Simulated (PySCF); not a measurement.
# doublet SnO−: levels of theory compared

We compute a comparison of 4 runs (UHF/STO-3G, UHF/3-21G, UB2PLYP/def2-TZVPPD, UM06-2X/def2-TZVPPD) of doublet SnO−. The job is set up through a Python script.

The results are computed with PySCF 2.14.0.

2 further runs of the same task are left out: 2 set aside as unsound or not needed. Runs told in other sessions of the task aren't counted.

### 1 The system as given

SnO−: 2 atoms, total charge -1, spin state doublet. As SMILES of the parent species, `[O]=[Sn]`. The shape comes from GFN2-xTB, which is rough for such elements, and wasn't checked as a minimum. That shape belongs to the parent species and isn't relaxed for this state.

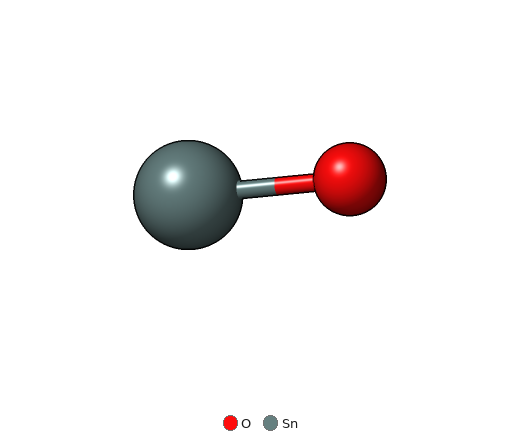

The structure, seen from a chosen angle (oxygen red, tin teal).

### 2 A single-point energy at UHF/STO-3G (run 1)

Contents of job.py:

```python
from pyscf import gto

system = gto.M(
    atom='O 0.000000 0.000000 0.000000; Sn 0.000000 0.000000 1.803580',
    verbose=4,
    spin=1,
    basis='sto-3g',
    max_memory=1860,
    charge=-1,
)

myscf = system.UHF()
myscf.conv_tol = 1e-10
myscf.kernel()
if not myscf.converged:
    myscf = myscf.newton().run(myscf.mo_coeff, myscf.mo_occ)

e_tot = myscf.e_tot
print('Final energy', e_tot)
```

On the command line:

```
OMP_NUM_THREADS=1 python job.py
```

Standard output:

```text
PySCF version 2.14.0

[... 35 lines left out ...]
[... the frontier-level lines of each cycle are left out ...]
[... 76 lines left out ...]
converged SCF energy = -6036.83698480911  <S^2> = 0.75360655  2S+1 = 2.0036033
Final energy -6036.836984809108
```

Run time: 0.44 s. Hardware: 1 thread of AMD EPYC 9R45 (Zen 5), shared host; peak memory 0.12 GiB.

### 3 A single-point energy at UHF/3-21G (run 2)

Contents of calc.py:

```python
from pyscf import gto

mol = gto.Mole()
mol.atom = '''
O    0.000000   0.000000   0.000000
Sn   0.000000   0.000000   1.803580
'''
mol.basis = '3-21g'
mol.spin = 1
mol.charge = -1
mol.verbose = 3
mol.max_memory = 1860
mol.build()

hf = mol.UHF()
hf.conv_tol = 1e-10
hf.kernel()
if not hf.converged:
    hf = hf.newton().run(hf.mo_coeff, hf.mo_occ)

etot = hf.e_tot
print('E(%s) = %.9f' % ('HF', etot))
```

On the command line:

```
OMP_NUM_THREADS=1 python calc.py
```

Standard output:

```text
converged SCF energy = -6070.66823315259  <S^2> = 0.75434801  2S+1 = 2.0043433
E(HF) = -6070.668233153
```

Wall time 0.44 s (1 thread of AMD EPYC 9R45 (Zen 5), shared host); peak memory 0.12 GiB.

Run 3 isn't shown in full; the table further down has it.

### 4 The energy at UM06-2X/def2-TZVPPD (core potential) (run 4)

Contents of start.xyz:

```xyz
2
OSn
O      0.000000     0.000000     0.000000
Sn     0.000000     0.000000     1.803580
```

Contents of job.py:

```python
from pyscf import gto, dft

mol = gto.M(
    atom='start.xyz',
    ecp={'Sn': 'def2-svp'},
    basis='def2-tzvppd',
    verbose=4,
    charge=-1,
    spin=1,
    max_memory=1860,
)

myscf = dft.UKS(mol)
myscf.xc = 'm06-2x'
myscf.conv_tol = 1e-10
myscf.grids.level = 5
myscf.kernel()
if not myscf.converged:
    myscf = myscf.newton().run(myscf.mo_coeff, myscf.mo_occ)

etot = myscf.e_tot
print(f'total energy: {etot:.8f} hartree')
```

On the command line:

```
OMP_NUM_THREADS=1 python job.py
```

Standard output:

```text
PySCF version 2.14.0

[... 50 lines left out ...]
[... the frontier-level lines of each cycle are left out ...]
[... 3 lines left out ...]
[... 70 lines left out ...]
converged SCF energy = -289.466090193483  <S^2> = 0.75982335  2S+1 = 2.0097993
total energy: -289.46609019 hartree
```

Wall time 11 s (1 thread of AMD EPYC 9R45 (Zen 5), shared host); peak memory 0.52 GiB.

### 5 All runs side by side

| run | level | core potential | frozen core orbitals | energy (Eh) | HOMO energy (eV) | LUMO energy (eV) | ⟨S²⟩ | wall time |
| --- | --- | --- | --- | --- | --- | --- | --- | --- |
| 1 | UHF/STO-3G | – | – | -6036.836985 | 5.68 | 14.21 | 0.754 | 0.44 s |
| 2 | UHF/3-21G | – | – | -6070.668233 | 0.27 | 6.78 | 0.754 | 0.44 s |
| 3 | UB2PLYP/def2-TZVPPD (core potential) | def2-svp | 5 | -289.323063 | 0.69 | 3.85 | 0.759 | 6.9 s |
| 4 | UM06-2X/def2-TZVPPD (core potential) | def2-svp | – | -289.466090 | 0.58 | 3.43 | 0.760 | 11 s |

### 6 What came out

| quantity | value |
| --- | --- |
| run 4: total energy | -289.46609 Eh |
| run 4: HOMO energy (highest over α and β) | 0.58 eV |
| run 4: LUMO energy (lowest over α and β) | 3.43 eV |
| run 4: ⟨S²⟩ | 0.760 |

In words: Totals of different functionals can't be ranked against each other. Some runs of one species differ in core potentials or relativity; totals across that change don't compare. In all runs the HOMO lies above zero, from self-interaction, a short basis or an electron that isn't bound. In run 1 the basis is minimal, so the values are rough. In runs 1, 2 relativity is left out where basis or elements ask for it. All runs together took 19 s, the longest 11 s.
